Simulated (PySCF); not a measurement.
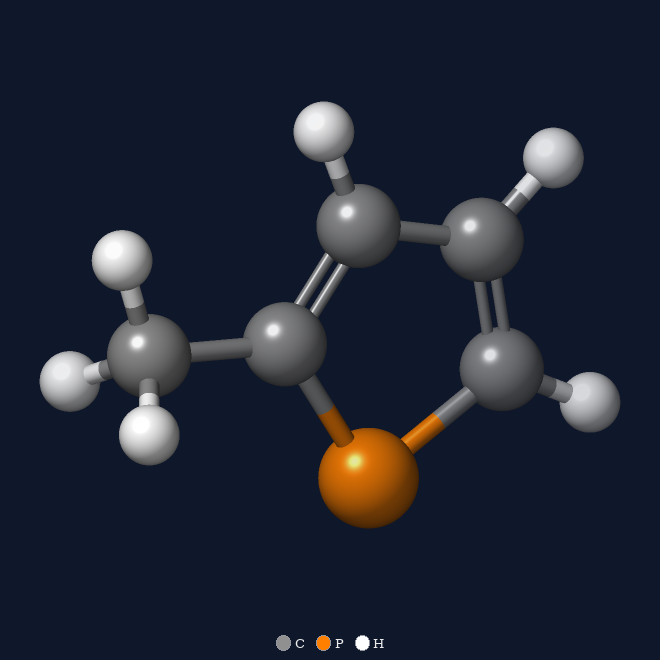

Double and triple bonds are drawn as two and three sticks.

State: charge −1, singlet. The geometry was computed by an optimisation with GFN2-xTB. No frequency run is at hand to confirm it as a minimum.

Description:

Formula C₅H₆P⁻. Its SMILES string is `Cc1ccc[p-]1`. Independent rings (smallest set): 1 of 5 members, 1 of them aromatic. Coordination: 1 C tetrahedral; 4 C trigonal planar; 1 P bent.

Run time: the TDDFT wB97X-D/def2-SVPD run behind this (12 atoms in its input) took 25 s of wall time on one thread (processor not recorded).
